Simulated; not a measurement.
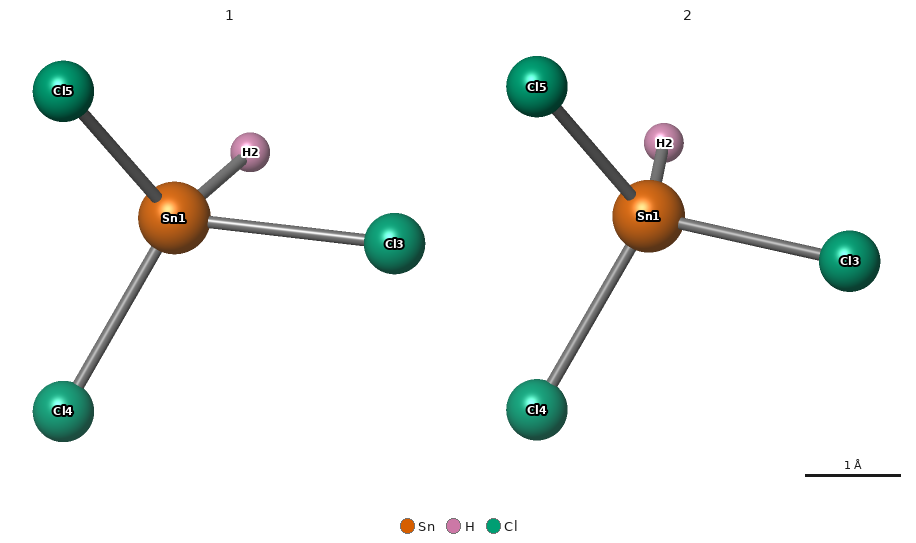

Two geometries of SnHCl₃, drawn at one scale. One is the start of a relaxation, the other its converged end. Style: ball-and-stick. Shown at a tilt.

The calculation used RKS PBE-D4/def2-SVPD. (no spin polarisation; force threshold 0.03 eV/Å; at most 50 steps)

### Which one is relaxed?

Structure 2 is the relaxed one. The run was meant to prepare an end point of a later path (reaction) calculation, from a guessed geometry; whether the relaxed structure still is that end point isn't judged here. Over 4 geometry steps the energy falls by 48.1 kJ/mol. The largest force component goes from 1 to 0.021 eV/Å. The largest move after the best rigid fit is that of H2, 0.52 Å. Largest moves by element: H 0.52 Å, Cl 0.41 Å, Sn 0.18 Å. Among the contacts that change: Sn1–Cl3 2.392 → 2.360 Å, Sn1–H2 1.721 → 1.712 Å, Sn1–Cl4 2.354 → 2.362 Å. Bond angles that change, for instance: H2–Sn1–Cl3 76.8° → 111.0°, H2–Sn1–Cl4 121.5° → 111.1°, Cl3–Sn1–Cl4 113.5° → 107.9°.

Timing: the PBE-D4/def2-SVPD relaxation behind this (5 atoms in its input) took 5.6 s on 4 threads of Intel Xeon Platinum 8488C (Sapphire Rapids), with a peak memory of 0.2 GiB. The host was shared, so the time is rough. The program was a development build.
